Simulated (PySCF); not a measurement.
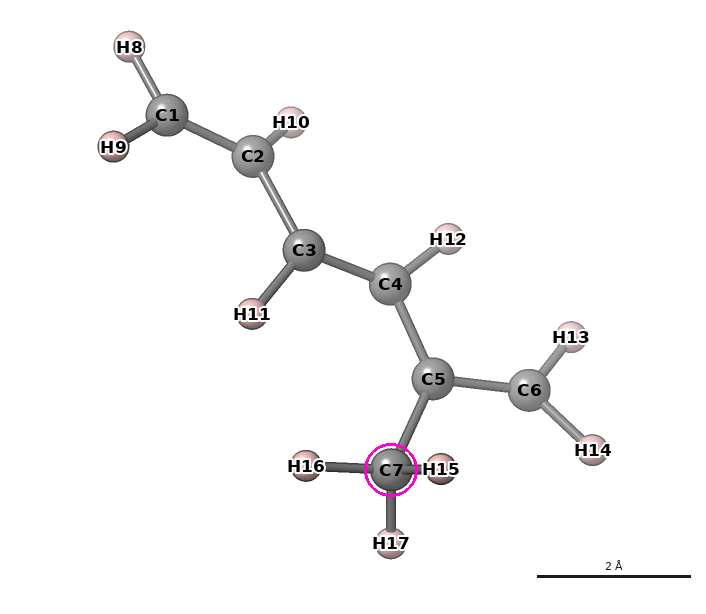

Orthographic view. Distant atoms are faded towards the background colour. Geometry: a frame of a GFN2-xTB molecular-dynamics simulation, not a minimum.

### Which atoms are bonded to the circled atom?

The circled atom is C7; it is bonded to C5, H15, H16, H17.

### What is the shortest path along bonds from the circled atom to H13?

C7–C5–C6–H13, 3 bonds; through space the two are 3.43 Å apart.

### Of C1 and H9, which is nearer the viewer?

H9; the bond to C1 points away from the viewer, so it looks shorter than its 1.15 Å.

### Which two atoms are farthest apart in space?

H8 and H14, 8.05 Å.

Timing: the PBE0/pcSseg-1 NMR shielding run behind this (17 atoms in its input) needed 46 s of wall time on one thread (processor not recorded).
